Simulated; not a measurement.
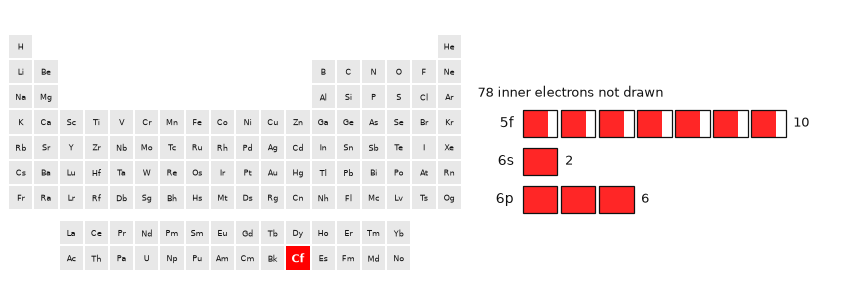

*Left, the place of californium in the periodic table; right, the outer shells as the input fills them: a box for each of the 2l + 1 orbitals, shaded by the share of the shell that is filled, with the electron count at the right.*

**Cf²⁺: atomic calculation**

System: the Cf²⁺ ion in the configuration [Rn] 5f10 (5f5/2: 6, 5f7/2: 4).
Method: Dirac Kohn-Sham, PBEsol, spin-unpolarised, spherical densities, finite nucleus (the in-house radial solver).

## Input file
```
Z 98
configuration [Rn] 5f10
relativity Dirac
functional pbe_sol,pbe_sol
spin unpolarised
j_filling energy
nucleus finite rms 5.8435 fm
c 137.035999084
```

Energies in input and log are in hartree, lengths in bohr (the nuclear radius in fm).

Hardware: 1 CPU thread, shared host.

## Log
```
1s1/2   1   2.0000       -4964.04931816
2s1/2   1   2.0000        -950.51007732
2p1/2   1   2.0000        -919.98213326
2p3/2   1   4.0000        -726.56584754
3s1/2   1   2.0000        -245.04952939
3p1/2   1   2.0000        -230.79732739
3p3/2   1   4.0000        -185.50037210
3d3/2   1   4.0000        -162.90411596
3d5/2   1   6.0000        -154.06326447
4s1/2   1   2.0000         -64.99702077
4p1/2   1   2.0000         -58.38698729
4p3/2   1   4.0000         -46.20182222
4d3/2   1   4.0000         -35.70098860
4d5/2   1   6.0000         -33.51344825
4f5/2   1   6.0000         -19.67392557
4f7/2   1   8.0000         -19.07437888
5s1/2   1   2.0000         -15.17681378
5p1/2   1   2.0000         -12.47561771
5p3/2   1   4.0000          -9.37386103
5d3/2   1   4.0000          -5.40836686
5d5/2   1   6.0000          -4.94788261
5f5/2   1   6.0000          -0.69448064
5f7/2   1   4.0000          -0.63492709
6s1/2   1   2.0000          -2.57318227
6p1/2   1   2.0000          -1.77939751
6p3/2   1   4.0000          -1.30192419
Etot -33067.16038685089
Ekin 41965.05259428294
Encl -86681.05123412007
Eh 12179.961080194076
Exc -531.1228272078413
err 1.7350757414016397e-08
it 15
```

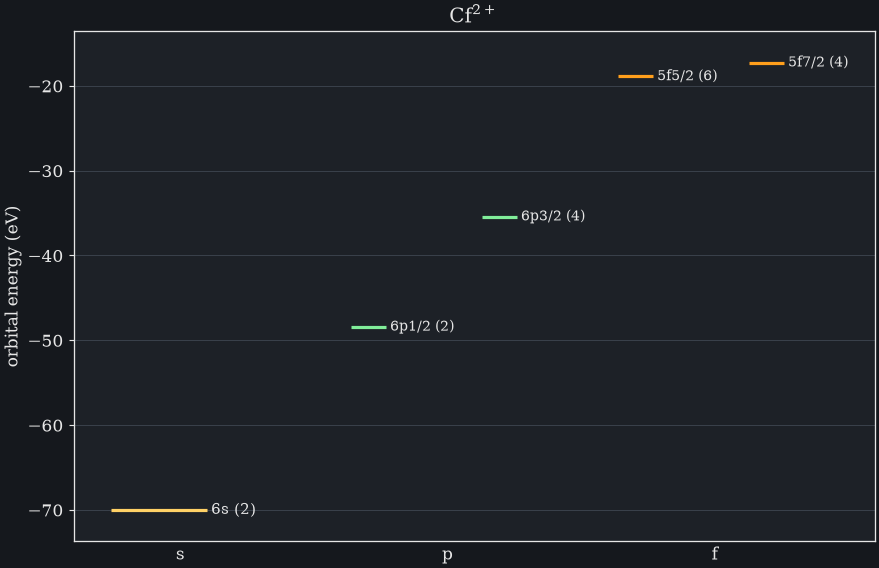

*The outer levels are drawn (occupations in brackets, the lower j at the left of each column).*

The highest occupied level is 5f7/2 at −17.3 eV. From the top down the occupied levels run 5f7/2 (−17.3 eV), 5f5/2 (−18.9 eV), 6p3/2 (−35.4 eV), 6p1/2 (−48.4 eV), 6s (−70.0 eV). Spin-orbit splittings: 5f 1.62 eV, 6p 13.0 eV.

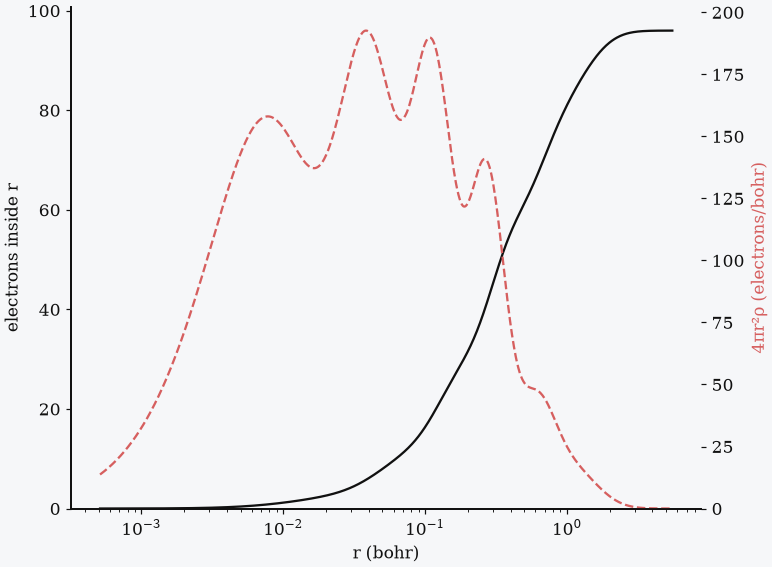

*The number of electrons inside radius r (solid) and the radial density 4πr²ρ (dashed).*

The count levels off at 96 electrons. Half of them lie within 0.323 bohr, 90 % within 1.27 bohr and 99 % within 2.43 bohr. The radial density has minima at 0.0165, 0.0673 and 0.189 bohr, where the count stands at 2.1, 10.8 and 30.2; these part the shells that the density resolves.

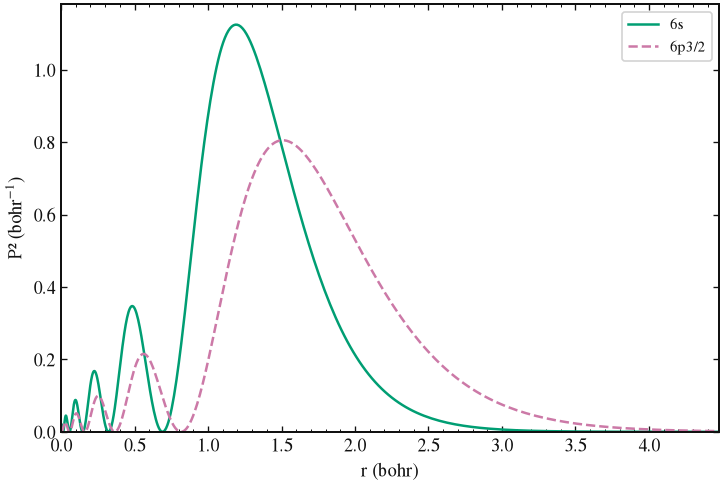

*The radial probability densities P² (large components) of 6s and 6p3/2.*

6s: outer maximum at 1.19 bohr, ⟨r⟩ = 1.31 bohr, 5 nodes, eigenvalue −70.0 eV; 6p3/2: outer maximum at 1.51 bohr, ⟨r⟩ = 1.72 bohr, 4 nodes, eigenvalue −35.4 eV. The innermost lobes are too small to be seen at this scale.

## Results in brief

| quantity | value |
| --- | --- |
| outcome | converged |
| total energy | −33067.1604 hartree |
| kinetic energy | 41965.0526 hartree |
| electron–nucleus energy | −86681.0512 hartree |
| Hartree energy | 12179.9611 hartree |
| exchange–correlation energy | −531.122827 hartree |
| radius at density 0.001 e/bohr³ | 3.59 bohr |
| SCF iterations | 15 |

Timing: the run behind this needed 0.25 s on one thread (processor not recorded).
